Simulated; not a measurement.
# GaAs2: one candidate structure, part 2 of 2

Aim: relax GaAs2 from this start, YCd2 type (P-3m1, No. 164), and see where it ends.

DFT PBE, scalar-relativistic, plane waves, PAW. The steps go on from the part before.

### Step 4. Full relaxation (candidate A)

Input file input.yaml:

```yaml
crystal:
  lattice:
    - [4.7665068397, 0.0, 0.0]
    - [-2.3832534199, 4.1279160105, 0.0]
    - [0.0, 0.0, 3.0616392728]
  atoms:
    - { symbol: Ga, position: [0.0, 0.0, 0.0] }
    - { symbol: As, position: [0.3333333333, 0.6666666667, 0.5] }
    - { symbol: As, position: [0.6666666667, 0.3333333333, 0.5] }
basis:
  ecutwfc: 420
kpoints:
  mp_grid: { grid: [12, 12, 16] }
hamiltonian:
  xc: pbe
scf:
  occupations: { method: gaussian, width: 0.1 }
output:
  forces: true
  stress: true
  eigenvalues: true
relax:
  adjacent_minimum: "off"
  f_tol: 0.01
  max_steps: 80
  cell: { stress_tol: 0.05 }
```

The run is started by

```bash
$ dft run input.yaml --threads 1 --pin off --max-ram 2560MiB --backend cpu --events-out ev --progress --plain --runs-dir out
```

What it wrote:

```text
Warning: RAYON_NUM_THREADS=1 ignored (pool sized by the plan → 1); use --threads N
Engine: dft, aarch64-unknown-linux-gnu
Pseudopotentials: kind: paw
Pseudopotential: Ga, paw, valence charge 13, recommended cutoff 420 eV (normal), Ga.paw
Pseudopotential: As, paw, valence charge 15, recommended cutoff 420 eV (normal), As.paw
Functional definition: PBE
  parameter kappa = 0.804
  parameter beta = 0.06672455060314922
  exchange = pbe_x(kappa = kappa, mu = beta*pi^2/3)
  correlation = pbe_c(beta = beta)
Crystal: 3 atoms, lattice volume = 60.240 Å³
Basis set: ecut = 420 eV, 1169 PW (Γ), exchange–correlation on 64×64×48 points (8 copies of the dense FFT grid, shifted against one another)
Bands: 26, of which v1, the nominal top of the filled ones, is band 22 counted from 1 (21 counted from 0)
Symmetry: 24 space group operations
Space group: P6/mmm (ITA 191), of the structure as read, at distance tolerance 3.9e-5 Å
k-points: 171 of 2304
Non-local potential: Ga, projectors of the file, l = 0: 2, l = 1: 2, l = 2: 3, l = 3: 1
Non-local potential: As, projectors of the file, l = 0: 2, l = 1: 2, l = 2: 3, l = 3: 1
PAW form: soft (Blöchl's): semilocal exchange-correlation on the pseudo side does not see the compensation charge
PAW one-centre angular grid: Ga, 590 points (default); XC on 64 Gauss nodes
PAW one-centre angular grid: As, 590 points (default); XC on 64 Gauss nodes
Initial density: superposition of atomic densities (neutral atoms: chi_scale 0, normalization atom), corrected by the library's trained network
Initial wavefunctions: pseudopotential atomic-orbital guess
Functional: x = pbe(κ = 0.804, μ = 0.2195149727645171), c = pbe(β = 0.06672455060314922)
SCF iter   1: F=—  HF=-13494.607717 eV  |F-HF|=—  |Δ(HF+E_count)|=         —  Δρ=1.56e-3  dr2=1.32e-3  ethr=1.77e-3  ⟨swp⟩=5.4  Hψ=16881  notcnv=0
preconditioner: auto → Kerker (q_TF=auto, 2.579 Å⁻¹)  [metal: Δε(μ)=0.019 eV  Ē_g=12.528 eV  σ=0.100 eV  W_gap=0.11  n_scr=20 (ndim 8)  ℏωp=22.9 eV  f_vac=0.000  D(μ)=1.51/eV (n_scr^D=8)]
SCF iter   2: F=—  HF=-13494.607442 eV  |F-HF|=—  |Δ(HF+E_count)|=   2.75e-4  Δρ=9.98e-4  dr2=5.55e-4  ethr=3.06e-6  ⟨swp⟩=2.2  Hψ=8016  notcnv=0
SCF iter   3: F=—  HF=-13494.607617 eV  |F-HF|=—  |Δ(HF+E_count)|=   1.75e-4  Δρ=2.65e-4  dr2=6.12e-5  ethr=1.29e-6  ⟨swp⟩=2.0  Hψ=8014  notcnv=0
SCF iter   4: F=—  HF=-13494.607576 eV  |F-HF|=—  |Δ(HF+E_count)|=   4.10e-5  Δρ=1.17e-4  dr2=6.70e-6  ethr=1.42e-7  ⟨swp⟩=2.0  Hψ=8085  notcnv=0
SCF iter   5: F=—  HF=-13494.607579 eV  |F-HF|=—  |Δ(HF+E_count)|=   3.45e-6  Δρ=4.83e-5  dr2=1.16e-6  ethr=1.56e-8  ⟨swp⟩=2.0  Hψ=8082  notcnv=0
SCF iter   6: F=—  HF=-13494.607577 eV  |F-HF|=—  |Δ(HF+E_count)|=   1.97e-6  Δρ=2.13e-5  dr2=3.08e-7  ethr=2.70e-9  ⟨swp⟩=2.0  Hψ=8076  notcnv=0
SCF iter   7: F=-13494.607577 eV  HF=-13494.607577 eV  |F-HF|=1.00e-8  |Δ(HF+E_count)|=   1.19e-7  Δρ=5.35e-6  dr2=1.86e-8  ethr=2.33e-10  ⟨swp⟩=5.1  Hψ=17677  notcnv=0
SCF 1 converged in 7 iterations: F = -13494.607577 eV  dr2 = 1.86e-8
relax step   1: F+E_penalty+E_count = -13494.60757712 eV  Δ(F+E_penalty+E_count) = +0.000e0 eV  max|allowed force component| = 1.696e-17 eV/Å  Δτ_max = 0.0000 Å  P = -0.006 GPa  Ω = 60.240 Å³  (7 SCF iters, dr2 threshold 1.00e-7 eV, accepted)
Crystal: 3 atoms, lattice volume = 59.347 Å³
Basis set: ecut = 420 eV, 1143 PW (Γ), exchange–correlation on 64×64×48 points (8 copies of the dense FFT grid, shifted against one another)
Initial density: handed on by an earlier stage of this run
Initial wavefunctions: those handed on with the density
iter 1 solved again at ethr=1.42e-5 eV; its pass at ethr=3.10e-3 eV (dr2=6.12e-3 eV) is discarded
SCF iter   1: F=—  HF=-13494.678318 eV  |F-HF|=—  |Δ(HF+E_count)|=         —  Δρ=2.27e-3  dr2=6.21e-3  ethr=1.42e-5  ⟨swp⟩=2.0  Hψ=27337  notcnv=0
preconditioner: auto → none  [metal: Δε(μ)=0.004 eV  Ē_g=12.608 eV  σ=0.100 eV  W_gap=0.02  n_scr=8 (ndim 8)  ℏωp=23.1 eV  f_vac=0.000  D(μ)=1.77/eV (n_scr^D=8)]
SCF iter   2: F=—  HF=-13494.676731 eV  |F-HF|=—  |Δ(HF+E_count)|=   1.59e-3  Δρ=8.39e-4  dr2=4.31e-4  ethr=1.42e-5  ⟨swp⟩=2.0  Hψ=5132  notcnv=0
SCF iter   3: F=—  HF=-13494.676692 eV  |F-HF|=—  |Δ(HF+E_count)|=   3.90e-5  Δρ=2.25e-4  dr2=1.51e-5  ethr=1.00e-6  ⟨swp⟩=2.0  Hψ=6025  notcnv=0
SCF iter   4: F=—  HF=-13494.676707 eV  |F-HF|=—  |Δ(HF+E_count)|=   1.55e-5  Δρ=4.22e-5  dr2=6.75e-7  ethr=3.51e-8  ⟨swp⟩=2.4  Hψ=8115  notcnv=0
iter 5 did not close the SCF: its close was put off for the readings that it lacked (scf_convergence_deferred on its scf_iter line)
SCF iter   5: F=-13494.676707 eV  HF=-13494.676707 eV  |F-HF|=2.75e-8  |Δ(HF+E_count)|=   4.22e-7  Δρ=1.90e-5  dr2=1.08e-7  ethr=1.57e-9  ⟨swp⟩=3.0  Hψ=8915  notcnv=0
SCF iter   6: F=-13494.676707 eV  HF=-13494.676707 eV  |F-HF|=9.66e-9  |Δ(HF+E_count)|=   2.84e-8  Δρ=3.57e-6  dr2=4.34e-9  ethr=2.51e-10  ⟨swp⟩=2.5  Hψ=18138  notcnv=0
the search or the solves at the SCF's close seem to have found levels that the self-consistency loop had missed (the run counts 1). By its estimate they hold under 1e-12 electrons; where the run keeps them, the occupations were computed again with them
SCF 2 converged in 6 iterations: F = -13494.676707 eV  dr2 = 4.34e-9
relax step   2: F+E_penalty+E_count = -13494.67670679 eV  Δ(F+E_penalty+E_count) = -6.913e-2 eV  max|allowed force component| = 1.619e-17 eV/Å  Δτ_max = 0.0000 Å  P = +0.166 GPa  Ω = 59.347 Å³  energy of the carried Pulay correction = +1.509e-4 eV  (6 SCF iters, dr2 threshold 3.00e-7 eV, accepted)
Crystal: 3 atoms, lattice volume = 59.343 Å³
iter 1 solved again at ethr=1.72e-6 eV; its pass at ethr=3.10e-3 eV (dr2=7.38e-4 eV) is discarded
SCF iter   1: F=—  HF=-13494.679525 eV  |F-HF|=—  |Δ(HF+E_count)|=         —  Δρ=7.26e-4  dr2=7.14e-4  ethr=1.72e-6  ⟨swp⟩=2.7  Hψ=28553  notcnv=0
preconditioner: auto → Kerker (q_TF=auto, 2.586 Å⁻¹)  [metal: Δε(μ)=0.021 eV  Ē_g=12.596 eV  σ=0.100 eV  W_gap=0.12  n_scr=14 (ndim 8)  ℏωp=23.1 eV  f_vac=0.000  D(μ)=1.86/eV (n_scr^D=8)]
SCF iter   2: F=—  HF=-13494.679423 eV  |F-HF|=—  |Δ(HF+E_count)|=   1.02e-4  Δρ=4.80e-4  dr2=3.33e-4  ethr=1.66e-6  ⟨swp⟩=1.0  Hψ=4449  notcnv=0
SCF iter   3: F=—  HF=-13494.679341 eV  |F-HF|=—  |Δ(HF+E_count)|=   8.19e-5  Δρ=9.58e-5  dr2=4.35e-6  ethr=7.73e-7  ⟨swp⟩=2.0  Hψ=5270  notcnv=0
SCF iter   4: F=—  HF=-13494.679346 eV  |F-HF|=—  |Δ(HF+E_count)|=   4.85e-6  Δρ=6.03e-5  dr2=1.71e-6  ethr=1.01e-8  ⟨swp⟩=2.0  Hψ=8162  notcnv=0
SCF iter   5: F=-13494.679346 eV  HF=-13494.679346 eV  |F-HF|=2.17e-7  |Δ(HF+E_count)|=   9.34e-8  Δρ=1.63e-5  dr2=2.57e-7  ethr=6.98e-10  ⟨swp⟩=4.4  Hψ=22004  notcnv=0
the search or the solves at the SCF's close seem to have found levels that the self-consistency loop had missed (the run counts 1). By its estimate they hold under 1e-12 electrons; where the run keeps them, the occupations were computed again with them
SCF 3 converged in 5 iterations: F = -13494.679346 eV  dr2 = 2.57e-7
relax step   3: F+E_penalty+E_count = -13494.67934595 eV  Δ(F+E_penalty+E_count) = -2.639e-3 eV  max|allowed force component| = 1.234e-17 eV/Å  Δτ_max = 0.0000 Å  P = +0.042 GPa  Ω = 59.343 Å³  energy of the carried Pulay correction = +1.481e-4 eV  (5 SCF iters, dr2 threshold 3.00e-7 eV, accepted)
Crystal: 3 atoms, lattice volume = 59.447 Å³
iter 1 solved again at ethr=1.10e-7 eV; its pass at ethr=3.10e-3 eV (dr2=4.73e-5 eV) is discarded
SCF iter   1: F=—  HF=-13494.679487 eV  |F-HF|=—  |Δ(HF+E_count)|=         —  Δρ=1.73e-4  dr2=4.51e-5  ethr=1.10e-7  ⟨swp⟩=3.1  Hψ=25907  notcnv=0
preconditioner: auto → Kerker (q_TF=auto, 2.585 Å⁻¹)  [metal: Δε(μ)=0.015 eV  Ē_g=12.583 eV  σ=0.100 eV  W_gap=0.08  n_scr=14 (ndim 8)  ℏωp=23.1 eV  f_vac=0.000  D(μ)=1.81/eV (n_scr^D=8)]
SCF iter   2: F=—  HF=-13494.679486 eV  |F-HF|=—  |Δ(HF+E_count)|=   6.01e-7  Δρ=1.12e-4  dr2=2.04e-5  ethr=1.05e-7  ⟨swp⟩=1.0  Hψ=4450  notcnv=0
SCF iter   3: F=—  HF=-13494.679481 eV  |F-HF|=—  |Δ(HF+E_count)|=   5.48e-6  Δρ=2.18e-5  dr2=2.62e-7  ethr=4.74e-8  ⟨swp⟩=2.0  Hψ=5313  notcnv=0
SCF iter   4: F=-13494.679480 eV  HF=-13494.679480 eV  |F-HF|=2.85e-8  |Δ(HF+E_count)|=   1.54e-7  Δρ=1.52e-5  dr2=1.14e-7  ethr=2.75e-10  ⟨swp⟩=7.2  Hψ=24626  notcnv=0
SCF 4 converged in 4 iterations: F = -13494.679480 eV  dr2 = 1.14e-7
relax step   4: F+E_penalty+E_count = -13494.67948045 eV  Δ(F+E_penalty+E_count) = -1.345e-4 eV  max|allowed force component| = 2.082e-17 eV/Å  Δτ_max = 0.0000 Å  P = -0.053 GPa  Ω = 59.447 Å³  energy of the carried Pulay correction = +1.297e-4 eV  (4 SCF iters, dr2 threshold 1.18e-7 eV, accepted)
Crystal: 3 atoms, lattice volume = 59.381 Å³
iter 1 solved again at ethr=8.92e-9 eV; its pass at ethr=3.10e-3 eV (dr2=3.84e-6 eV) is discarded
SCF iter   1: F=—  HF=-13494.679502 eV  |F-HF|=—  |Δ(HF+E_count)|=         —  Δρ=5.04e-5  dr2=2.92e-6  ethr=8.92e-9  ⟨swp⟩=3.0  Hψ=26598  notcnv=0
preconditioner: auto → Kerker (q_TF=auto, 2.585 Å⁻¹)  [metal: Δε(μ)=0.015 eV  Ē_g=12.589 eV  σ=0.100 eV  W_gap=0.09  n_scr=14 (ndim 8)  ℏωp=23.1 eV  f_vac=0.000  D(μ)=1.80/eV (n_scr^D=8)]
SCF iter   2: F=—  HF=-13494.679509 eV  |F-HF|=—  |Δ(HF+E_count)|=   6.61e-6  Δρ=3.41e-5  dr2=1.43e-6  ethr=6.78e-9  ⟨swp⟩=1.0  Hψ=4449  notcnv=0
SCF iter   3: F=—  HF=-13494.679508 eV  |F-HF|=—  |Δ(HF+E_count)|=   3.54e-7  Δρ=6.91e-6  dr2=1.94e-8  ethr=3.33e-9  ⟨swp⟩=2.0  Hψ=5260  notcnv=0
SCF iter   4: F=-13494.679508 eV  HF=-13494.679508 eV  |F-HF|=1.11e-9  |Δ(HF+E_count)|=   4.44e-9  Δρ=3.64e-6  dr2=6.16e-9  ethr=3.84e-11  ⟨swp⟩=5.8  Hψ=21684  notcnv=0
SCF 5 converged in 4 iterations: F = -13494.679508 eV  dr2 = 6.16e-9
relax step   5: F+E_penalty+E_count = -13494.67950816 eV  Δ(F+E_penalty+E_count) = -2.771e-5 eV  max|allowed force component| = 1.850e-17 eV/Å  Δτ_max = 0.0000 Å  P = +0.027 GPa  Ω = 59.381 Å³  energy of the carried Pulay correction = +1.422e-4 eV  (4 SCF iters, dr2 threshold 1.65e-8 eV, accepted)
Basis set: ecut = 420 eV, 1143 PW (Γ), exchange–correlation on 72×72×40 points (8 copies of the dense FFT grid, shifted against one another)
Initial wavefunctions: pseudopotential atomic-orbital guess (no wavefunctions were taken with the density)
iter 1 solved again at ethr=8.71e-9 eV; its pass at ethr=3.10e-3 eV (dr2=3.74e-6 eV) is discarded
SCF iter   1: F=—  HF=-13494.678989 eV  |F-HF|=—  |Δ(HF+E_count)|=         —  Δρ=3.30e-4  dr2=1.52e-6  ethr=8.71e-9  ⟨swp⟩=3.0  Hψ=27841  notcnv=0
preconditioner: auto → Kerker (q_TF=auto, 2.585 Å⁻¹)  [metal: Δε(μ)=0.015 eV  Ē_g=12.589 eV  σ=0.100 eV  W_gap=0.08  n_scr=14 (ndim 8)  ℏωp=23.1 eV  f_vac=0.000  D(μ)=1.80/eV (n_scr^D=8)]
SCF iter   2: F=—  HF=-13494.679287 eV  |F-HF|=—  |Δ(HF+E_count)|=   2.98e-4  Δρ=1.69e-4  dr2=4.81e-7  ethr=3.53e-9  ⟨swp⟩=2.0  Hψ=5328  notcnv=0
SCF iter   3: F=—  HF=-13494.679385 eV  |F-HF|=—  |Δ(HF+E_count)|=   9.82e-5  Δρ=1.93e-5  dr2=9.01e-9  ethr=1.12e-9  ⟨swp⟩=2.0  Hψ=6173  notcnv=0
SCF iter   4: F=—  HF=-13494.679386 eV  |F-HF|=—  |Δ(HF+E_count)|=   1.21e-6  Δρ=2.54e-6  dr2=2.19e-9  ethr=2.10e-11  ⟨swp⟩=2.9  Hψ=8687  notcnv=0
SCF iter   5: F=—  HF=-13494.679386 eV  |F-HF|=—  |Δ(HF+E_count)|=   1.10e-8  Δρ=6.81e-7  dr2=3.21e-10  ethr=5.10e-12  ⟨swp⟩=3.0  Hψ=8761  notcnv=0
SCF iter   6: F=—  HF=-13494.679386 eV  |F-HF|=—  |Δ(HF+E_count)|=  5.13e-10  Δρ=5.18e-7  dr2=7.77e-11  ethr=1.00e-12  ⟨swp⟩=2.0  Hψ=7974  notcnv=0
SCF iter   7: F=-13494.679386 eV  HF=-13494.679386 eV  |F-HF|=5.46e-12  |Δ(HF+E_count)|=  5.13e-10  Δρ=8.28e-8  dr2=3.49e-12  ethr=1.00e-12  ⟨swp⟩=5.0  Hψ=18185  notcnv=0
SCF 6 converged in 7 iterations: F = -13494.679386 eV  dr2 = 3.49e-12
relax step   6: F+E_penalty+E_count = -13494.67938648 eV  Δ(F+E_penalty+E_count) = +1.217e-4 eV  max|allowed force component| = 2.005e-17 eV/Å  Δτ_max = 0.0000 Å  P = +0.028 GPa  Ω = 59.381 Å³  stress off target by 4.40e-2 GPa  SCF on the basis re-selected at this cell (its energy is not comparable with the rows above)  (7 SCF iters)
basis re-selected at this cell: Δ(F+E_penalty+E_count) = +1.217e-4 eV, ΔP = +0.001 GPa vs the last step (what re-selecting the basis moved, of the pressure what is left beyond the Pulay correction that the steps carried, after the strain that the cell walked since its last selection, with what the two solves' SCF thresholds leave and, on support functions, any second-order correction that the steps lacked; it is no measure of the basis error at this ecutwfc). The dense FFT grid was sized anew with the basis: this SCF ran on 36×36×20 points, the steps before it on 32×32×24, so part of this shift can come from that change (see relax.cell in the input reference). This SCF's stress stands 4.40e-2 GPa from its target on what of the cell is left free (relax.cell.stress_tol is 5.00e-2 GPa) and its largest allowed force component is 2.00e-17 eV/Å (relax.f_tol is 1.00e-2 eV/Å): within both
SCF converged after 7 iterations
Free energy (F): -13494.679386 eV
Harris-Foulkes:  -13494.679386 eV  (|F-HF|=5.46e-12)
Internal energy: -13494.670401 eV  (E = F + TS)
E sigma→0 (E₀):  -13494.674894 eV
Entropy (-TS):   -0.008986 eV (-2.995 meV/atom)
Fermi energy:    10.944323 eV
--- Per-component energies (eV) ---
  E_band       = -473.079596
  E_kinetic    = 317.757741
  E_local      = -4829.901404  (includes V_loc(G=0)·N_el)
  E_nonlocal   = -920.585359
  E_hartree    = 2556.033242
  E_xc         = -227.819590
  E_vxc        = -216.354879  (∫ρ·V_xc dr)
  E_paw        = -5652.499573  (= ΣΔE_a)
  E_vpaw       = 63.937882  (= ΣTr[D̂ρ^β])
  E_aug_tail   = -0.000077  (compensation charges beyond the density's cutoff)
  E_ewald      = -4737.655380
  E_smearing   = -0.008986  (= −TS)
  E_closure    = 0.000000  (closes the sum)
  Σ components = -13494.679386   (vs F -13494.679386, Δ=0.00e0)
--- Forces (eV/Å), atoms counted from 1 ---
  atom   1  Ga    -0.00000000    -0.00000000     0.00000000
  atom   2  As     0.00000000     0.00000000     0.00000000
  atom   3  As    -0.00000000    -0.00000000    -0.00000000
  max |Σ_I F_I| component: 1.16e-17 eV/Å
--- Stress (GPa, compression-positive) ---
        0.043980      -0.000000      -0.000000
       -0.000000       0.043980       0.000000
       -0.000000       0.000000      -0.002962
  P = ⅓ Tr σ = 0.0283 GPa (0.283 kbar)
--- Band table (eV; the first three rows and the last of 171) ---
  k-point 0: bands = ["-25.1528", "-25.1491", "-25.1491", "-25.1277", "-25.1277", "-25.1274", "-25.1190", "-25.1190", "-25.1071", "-25.1071", "-4.0192", "-3.8827", "-3.8827", "-3.7981", "-3.7981", "-3.1291", "1.5279", "5.9429", "6.6420", "6.6420", "8.2484", "8.2484", "13.7592", "17.0111", "18.5616", "18.5974"]
  k-point 1: bands = ["-25.1509", "-25.1490", "-25.1490", "-25.1276", "-25.1276", "-25.1255", "-25.1196", "-25.1196", "-25.1076", "-25.1076", "-4.0085", "-3.8817", "-3.8817", "-3.8031", "-3.8031", "-3.0664", "1.5880", "5.9955", "6.6971", "6.6971", "8.3209", "8.3209", "13.0044", "16.4830", "18.5672", "18.5672"]
  k-point 2: bands = ["-25.1489", "-25.1489", "-25.1456", "-25.1275", "-25.1275", "-25.1213", "-25.1213", "-25.1200", "-25.1091", "-25.1091", "-3.9780", "-3.8789", "-3.8789", "-3.8175", "-3.8175", "-2.8798", "1.7669", "6.1456", "6.8602", "6.8602", "8.5374", "8.5374", "11.5232", "15.2564", "18.4294", "18.4294"]
  k-point 170: bands = ["-25.1619", "-25.1411", "-25.1411", "-25.1367", "-25.1280", "-25.1280", "-25.1193", "-25.1117", "-25.0860", "-25.0860", "-3.9421", "-3.9421", "-3.8566", "-3.8566", "-3.7318", "1.3040", "1.3040", "6.1801", "6.1801", "6.2130", "7.3589", "11.6574", "11.6574", "12.2671", "14.8360", "14.8360"]
--- Relaxed structure (5 steps of the walk, 5 accepted, 1 SCFs on fresh bases) ---
  F+E_penalty+E_count = -13494.67938648 eV   max|allowed force component| = 2.005e-17 eV/Å   (the final SCF, on the basis selected at the relaxed cell)
  cell:  # Å, volume = 59.3808 Å³
    - [4.877263185805027, 2.953845750074512e-11, 0.0]
    - [-2.4386315929280937, 4.223833819835006, 0.0]
    - [0.0, 0.0, 2.882457325446662]
  atoms:
    - { symbol: Ga, position: [-5.410492519738746e-35, 1.7496085853659047e-35, 0.0] }
    - { symbol: As, position: [0.3333333333333332, 0.6666666666666665, 0.5] }
    - { symbol: As, position: [0.6666666666666665, 0.3333333333333332, 0.5] }
```

It took 72 s on 1 thread of Arm Neoverse V2, shared host; peak memory 0.5 GiB.

The steps of the relaxation:

```csv
step,energy from step 1 (eV/cell),largest force component (eV/Å),pressure (GPa),volume (Å³)
1,0.0000,0.0000,-0.01,60.24
2,-0.0691,0.0000,0.17,59.35
3,-0.0718,0.0000,0.04,59.34
4,-0.0719,0.0000,-0.05,59.45
5,-0.0719,0.0000,0.03,59.38
6,-0.0718,0.0000,0.03,59.38
```

Step 1 is the start. Step 6 repeats the geometry before it on a plane-wave basis chosen anew for that cell, so its energy need not be comparable with the rows above.

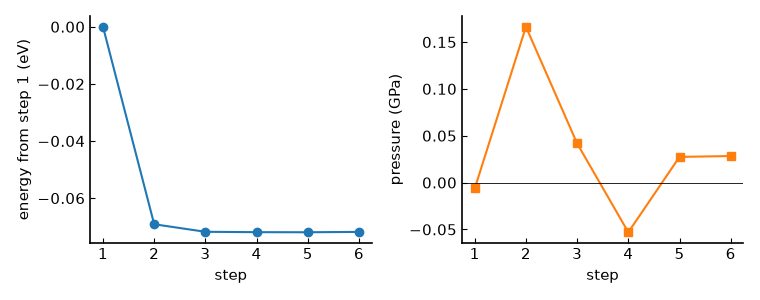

Energy and pressure along the relaxation.

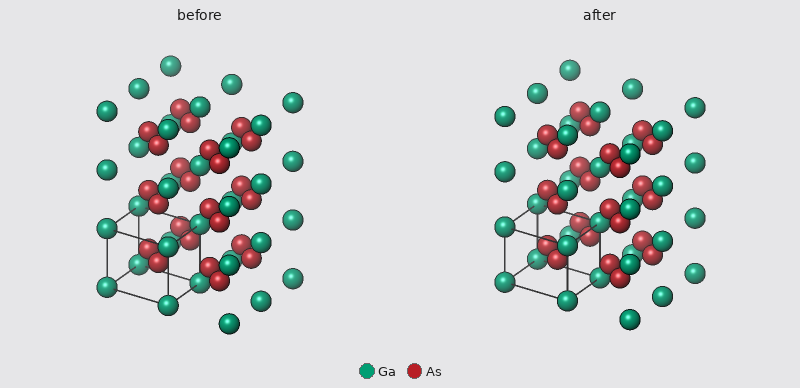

Before and after, at one scale.

|  | before | after | change |
| --- | --- | --- | --- |
| a (Å) | 4.767 | 4.877 | +2.3 % |
| b (Å) | 4.767 | 4.877 | +2.3 % |
| c (Å) | 3.062 | 2.882 | -5.9 % |
| volume (Å³/atom) | 20.08 | 19.79 | -1.4 % |
| shortest distance (Å) | 2.752 | 2.816 | +2.3 % |
| space group (0.01 Å) | P6/mmm | P6/mmm | same |

Forces and stress were held to the start's 24 operations: a distortion of lower symmetry was not tested.

### Step 5. Results

What follows sums up all 2 parts. Changes of volume or cell count from the first structure of part 1.

Formation energies count from the elements, computed with the same settings in runs not shown here.

Rows marked E are candidates relaxed earlier by the same steps.

```
candidate                                    start  space group at the end  atoms  volume (Å³/atom)  energy above the lowest (meV/atom)  gap on the mesh (eV)  formation energy (eV/atom)
       E1  2H molybdenite type (P6_3/mmc, No. 194)                P6_3/mmc      6             21.83                                 0.0                  0.00                      +0.141
        A               YCd2 type (P-3m1, No. 164)                  P6/mmm      3             19.79                                64.5                  0.00                      +0.206
```

What this shows: E1 (P6_3/mmc) is lowest, 64 meV/atom under A. The ranking holds among these candidates alone. Candidate A ended in another space group than at the start: P-3m1 to P6/mmm. The lowest formation energy here, +0.14 eV/atom, is positive, so the elements lie lower than the structures tried; another structure of the compound can lie lower.
